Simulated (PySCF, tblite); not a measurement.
# GeH₁₀O₄Si₄, a small molecule taken as a stand-in for a surface group (silica 4-ring): infrared bands, NMR shifts and electronic excitations

What infrared bands, NMR shifts and electronic excitations should one expect for `[GeH3][SiH]1O[SiH2]O[SiH2]O[SiH2]O1`?

Computed with tblite 0.8.0 and PySCF 2.14.0; each step states its level. No surroundings beyond the atoms listed, unless a continuum is named. Atoms count from 0, parts from 1.

## 1. Starting point

19 atoms, charge 0, multiplicity 1; geometry: distance geometry start.

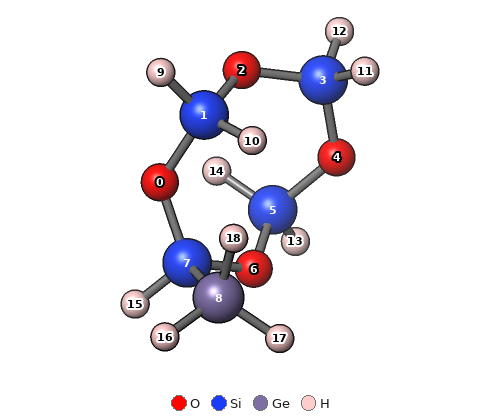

The starting geometry (oxygen red, silicon blue, germanium purple, hydrogen pink), atoms numbered.

## 2. Relaxing the cluster with GFN2-xTB

Job settings and geometry (Å):

```
{"job": {"kind": "relax", "xc": "GFN2-xTB", "basis": "xTB"}, "charge": 0, "multiplicity": 1}
O     -1.359987    -1.289852    -0.118850
Si     0.389951    -1.147411    -0.384004
O      1.236353    -0.903534     1.144569
Si     1.720646     0.660331     1.760477
O      0.333049     1.651545     2.153053
Si    -1.328528     1.014943     2.386606
O     -2.259144     1.242418     0.898496
Si    -2.533819    -0.015409    -0.300512
Ge    -2.361748     0.880400    -2.435911
H      0.888045    -2.344145    -1.005328
H      0.601458    -0.035922    -1.256981
H      2.530791     1.320229     0.775723
H      2.508008     0.484365     2.924181
H     -1.937852     1.735366     3.457466
H     -1.250774    -0.367629     2.725282
H     -3.854335    -0.550369    -0.128489
H     -3.413965     0.295386    -3.332407
H     -2.532891     2.380158    -2.327530
H     -0.988972     0.574608    -2.984134
```

Method: GFN2-xTB geometry optimisation, gas phase.

Launch:

```sh
$ OMP_NUM_THREADS=1 python cluster_run.py task.json out
```

The driver reads the jobs from task.json and runs them one after another.

Standard output:

```text
step      E/eV     max force
  0    -832.20280    3.344
  1    -833.01095    2.287
  2    -833.71132    1.410
  3    -833.84762    1.157
  4    -834.10808    0.865
  5    -834.15173    0.709
  6    -834.34771    0.798
  7    -834.40700    0.545
  8    -834.45492    0.367
  9    -834.47357    0.298
 10    -834.49364    0.279
 11    -834.51143    0.344
 12    -834.52786    0.362
 13    -834.54288    0.294
 14    -834.56123    0.325
 15    -834.58069    0.381
 16    -834.59805    0.307
 17    -834.61224    0.302
 18    -834.62618    0.350
 19    -834.64353    0.340
 20    -834.66669    0.339
 21    -834.69374    0.428
 22    -834.71942    0.426
 23    -834.73914    0.293
 24    -834.75311    0.248
 25    -834.76594    0.284
 26    -834.78116    0.318
 27    -834.79775    0.366
 28    -834.81189    0.303
 29    -834.82116    0.206
 30    -834.82689    0.206
 31    -834.83114    0.306
 32    -834.83684    0.249
 33    -834.84465    0.133
 34    -834.84911    0.142
 35    -834.85354    0.150
 36    -834.85637    0.111
 37    -834.85901    0.097
 38    -834.86178    0.120
 39    -834.86507    0.117
 40    -834.86834    0.141
 41    -834.87192    0.125
 42    -834.87501    0.126
 43    -834.87820    0.129
 44    -834.88060    0.102
 45    -834.88357    0.106
 46    -834.88536    0.125
 47    -834.88864    0.115
 48    -834.89068    0.099
 49    -834.89233    0.091
 50    -834.89371    0.079
 51    -834.89497    0.083
 52    -834.89581    0.055
 53    -834.89636    0.051
 54    -834.89684    0.058
 55    -834.89741    0.069
 56    -834.89807    0.054
 57    -834.89832    0.029
 58    -834.89843    0.028
 59    -834.89857    0.036
 60    -834.89876    0.039
 61    -834.89900    0.035
 62    -834.89920    0.028
 63    -834.89931    0.022
 64    -834.89938    0.018
 65    -834.89944    0.022
 66    -834.89953    0.031
 67    -834.89966    0.035
 68    -834.89983    0.029
 69    -834.89998    0.025
 70    -834.90007    0.021
 71    -834.90013    0.017
 72    -834.90017    0.014
 73    -834.90022    0.015
 74    -834.90028    0.018
 75    -834.90035    0.021
 76    -834.90043    0.021
 77    -834.90051    0.019
 78    -834.90057    0.017
 79    -834.90061    0.011
 80    -834.90065    0.012
 81    -834.90068    0.014
 82    -834.90072    0.013
 83    -834.90078    0.019
 84    -834.90084    0.018
 85    -834.90089    0.015
 86    -834.90093    0.018
 87    -834.90098    0.020
 88    -834.90106    0.032
 89    -834.90120    0.042
 90    -834.90138    0.039
 91    -834.90153    0.022
 92    -834.90161    0.018
 93    -834.90166    0.021
 94    -834.90174    0.022
 95    -834.90185    0.024
 96    -834.90196    0.025
 97    -834.90206    0.023
 98    -834.90215    0.030
 99    -834.90225    0.028
100    -834.90236    0.023
101    -834.90247    0.027
102    -834.90260    0.031
103    -834.90275    0.044
104    -834.90291    0.047
105    -834.90307    0.034
106    -834.90317    0.022
107    -834.90327    0.020
108    -834.90343    0.026
109    -834.90358    0.029
110    -834.90376    0.031
111    -834.90389    0.025
112    -834.90402    0.027
113    -834.90416    0.031
114    -834.90435    0.045
115    -834.90454    0.042
116    -834.90469    0.036
117    -834.90488    0.032
118    -834.90513    0.046
119    -834.90554    0.063
120    -834.90611    0.072
121    -834.90618    0.078
122    -834.90701    0.063
123    -834.90739    0.056
124    -834.90820    0.104
125    -834.90914    0.078
126    -834.91014    0.079
127    -834.91135    0.106
128    -834.90715    0.265
129    -834.91232    0.060
130    -834.91290    0.061
131    -834.91346    0.183
132    -834.91549    0.068
133    -834.91617    0.061
134    -834.91742    0.062
135    -834.91793    0.051
136    -834.91901    0.042
137    -834.91952    0.056
138    -834.91999    0.042
139    -834.92028    0.044
140    -834.92065    0.039
141    -834.92102    0.046
142    -834.92142    0.050
143    -834.92170    0.044
144    -834.92191    0.036
145    -834.92212    0.033
146    -834.92234    0.036
147    -834.92248    0.022
148    -834.92259    0.024
149    -834.92271    0.025
150    -834.92288    0.035
151    -834.92313    0.039
152    -834.92340    0.038
153    -834.92361    0.029
154    -834.92377    0.031
155    -834.92396    0.035
156    -834.92426    0.045
157    -834.92476    0.050
158    -834.92545    0.050
159    -834.92620    0.052
160    -834.92689    0.057
161    -834.92761    0.056
162    -834.92852    0.080
163    -834.92975    0.103
164    -834.93076    0.104
165    -834.93192    0.111
166    -834.93300    0.081
167    -834.93404    0.066
168    -834.93539    0.075
169    -834.93690    0.073
170    -834.93818    0.062
171    -834.93906    0.057
172    -834.94001    0.066
173    -834.94124    0.086
174    -834.94259    0.084
175    -834.94350    0.065
176    -834.94413    0.066
177    -834.94465    0.067
178    -834.94535    0.078
179    -834.94650    0.075
180    -834.94740    0.084
181    -834.94826    0.108
182    -834.94889    0.084
183    -834.94959    0.067
184    -834.95025    0.082
185    -834.95131    0.077
186    -834.95218    0.087
187    -834.95287    0.091
188    -834.95349    0.086
189    -834.95446    0.086
190    -834.95557    0.102
191    -834.95633    0.079
192    -834.95667    0.058
193    -834.95708    0.056
194    -834.95742    0.044
195    -834.95824    0.046
196    -834.95851    0.047
197    -834.95892    0.045
198    -834.95920    0.037
199    -834.95951    0.034
200    -834.95973    0.031
201    -834.95973    0.031
202    -834.96418    0.077
203    -834.96504    0.072
204    -834.96568    0.027
205    -834.96580    0.067
206    -834.96613    0.017
207    -834.96612    0.041
208    -834.96625    0.017
209    -834.96627    0.008
210    -834.96630    0.002
```

Run time: 14 s. Hardware: 1 thread of Intel Xeon 6975P-C, shared host.

The steps of the relaxation:

| step | energy from step 0 (eV) | largest force (eV/Å) |
| --- | --- | --- |
| 0 | 0.0000 | 3.3435 |
| 8 | -2.2521 | 0.3666 |
| 16 | -2.3952 | 0.3069 |
| 24 | -2.5503 | 0.2479 |
| 32 | -2.6340 | 0.2493 |
| 40 | -2.6655 | 0.1414 |
| 48 | -2.6879 | 0.0995 |
| 56 | -2.6953 | 0.0544 |
| 64 | -2.6966 | 0.0186 |
| 72 | -2.6974 | 0.0145 |
| 80 | -2.6979 | 0.0121 |
| 88 | -2.6983 | 0.0327 |
| 96 | -2.6992 | 0.0245 |
| 104 | -2.7001 | 0.0469 |
| 112 | -2.7012 | 0.0265 |
| 120 | -2.7033 | 0.0722 |
| 128 | -2.7043 | 0.2650 |
| 136 | -2.7162 | 0.0421 |
| 144 | -2.7191 | 0.0355 |
| 152 | -2.7206 | 0.0373 |
| 160 | -2.7241 | 0.0570 |
| 168 | -2.7326 | 0.0750 |
| 176 | -2.7413 | 0.0665 |
| 184 | -2.7474 | 0.0823 |
| 192 | -2.7539 | 0.0580 |
| 200 | -2.7569 | 0.0307 |
| 208 | -2.7634 | 0.0171 |
| 210 | -2.7635 | 0.0022 |

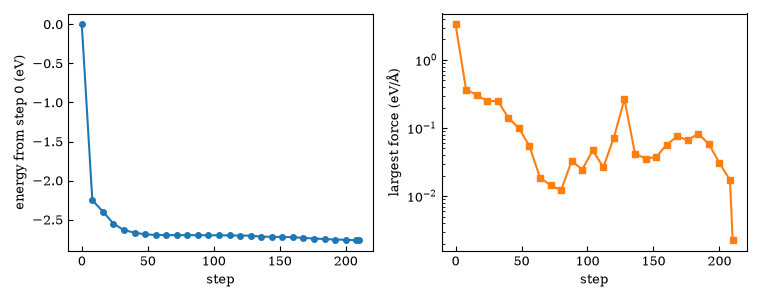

Energy and largest force along the relaxation.

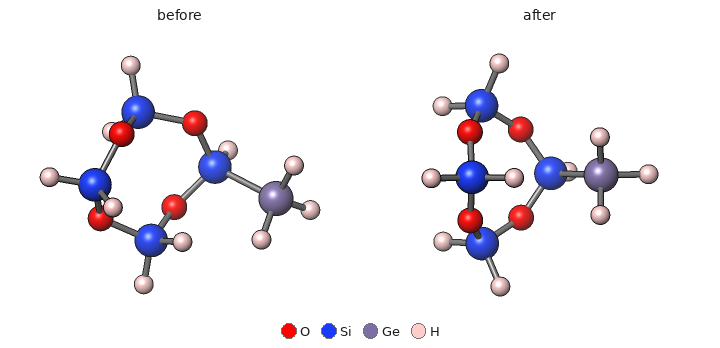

The geometry before (left) and after (right).

Distances of close pairs at the start and the end, largest changes first:

| bond | before (Å) | after (Å) | change (Å) |
| --- | --- | --- | --- |
| O4–Si5 | 1.795 | 1.617 | -0.177 |
| O0–Si1 | 1.776 | 1.619 | -0.157 |
| Si5–O6 | 1.770 | 1.619 | -0.151 |
| Si1–O2 | 1.764 | 1.617 | -0.147 |
| O6–Si7 | 1.759 | 1.618 | -0.141 |
| Si3–O4 | 1.750 | 1.618 | -0.132 |
| O2–Si3 | 1.749 | 1.618 | -0.131 |
| O0–Si7 | 1.742 | 1.618 | -0.124 |

## 3. Harmonic vibrations: GFN2-xTB

Job settings and geometry (Å):

```
{"job": {"kind": "ir", "xc": "GFN2-xTB", "basis": "xTB"}, "charge": 0, "multiplicity": 1}
O     -0.310271    -1.719806    -0.763248
Si     1.255384    -1.998421    -0.461801
O      2.006309    -0.679642     0.097102
Si     1.911346     0.783465     0.780941
O      0.665168     0.884866     1.807584
Si    -0.837055     0.441427     2.210306
O     -1.648157    -0.160946     0.945814
Si    -1.522787    -0.662795    -0.587420
Ge    -1.176223     1.161744    -1.980564
H      1.310694    -3.020814     0.573099
H      1.864822    -2.275900    -1.753850
H      1.696833     1.762171    -0.282105
H      3.100826     0.898520     1.608144
H     -1.523113     1.672822     2.571926
H     -0.743057    -0.624138     3.197731
H     -2.718427    -1.470010    -0.787030
H     -2.268955     1.347390    -3.002976
H     -1.121245     2.518809    -1.331648
H      0.057907     1.141258    -2.842006
```

Method: GFN2-xTB harmonic vibrations, gas phase.

Standard output:

```text
mode    cm-1     km/mol
  1      32.7      0.03
  2      33.8      1.55
  3      46.4      0.29
  4      72.4      2.14
  5      92.1      2.92
  6      95.0      0.65
  7     102.9      0.19
  8     133.6      6.59
  9     169.7      6.16
 10     197.0     31.25
 11     279.9     80.70
 12     286.6     41.65
 13     337.8     10.48
 14     374.1      0.01
 15     391.8     43.58
 16     426.5     23.73
 17     525.9      9.15
 18     569.6     67.28
 19     575.8     37.53
 20     577.3      0.38
 21     585.6     12.84
 22     588.2    174.39
 23     602.7      0.28
 24     608.2      6.00
 25     612.2      2.42
 26     630.0      0.07
 27     663.7    727.73
 28     670.0      0.33
 29     748.4    472.96
 30     770.3    404.34
 31     772.8    174.86
 32     781.2    132.54
 33     796.3    292.18
 34     819.2     63.03
 35     823.0    362.35
 36     886.8    119.47
 37     894.9    108.55
 38    1000.4     11.24
 39    1087.4    475.94
 40    1105.3    642.83
 41    1106.1    943.64
 42    1902.9    232.85
 43    1990.3    562.22
 44    1997.6    475.71
 45    2259.5    233.93
 46    2304.1    284.47
 47    2306.7    105.49
 48    2314.2    695.78
 49    2327.6    294.78
 50    2330.4     20.07
 51    2342.1    252.22
```

It took 1.6 s on 1 thread of Intel Xeon 6975P-C, shared host; peak memory 0.18 GiB.

The strongest bands and the atoms that carry them:

| cm⁻¹ | km/mol | atoms |
| --- | --- | --- |
| 664 | 727.7 | H15 58 %, Si7 17 % |
| 1087 | 475.9 | O0 39 %, O6 39 % |
| 1105 | 642.8 | O2 40 %, O4 37 % |
| 1106 | 943.6 | O4 22 %, O2 19 %, O0 17 %, O6 17 % |
| 1990 | 562.2 | H16 62 %, H17 19 %, H18 17 % |
| 2314 | 695.8 | H14 34 %, H9 32 %, H13 14 %, H10 13 % |

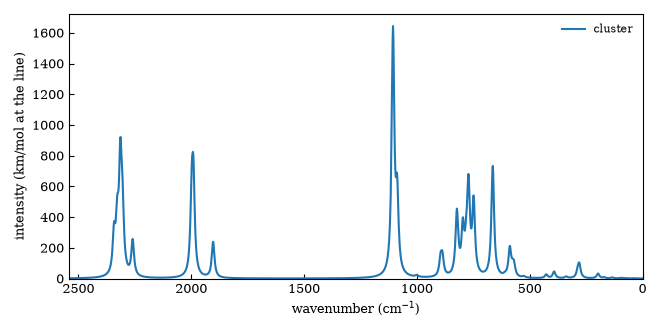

Infrared spectrum, unscaled, lines 14 cm⁻¹ wide.

[end of part 1 of 2]
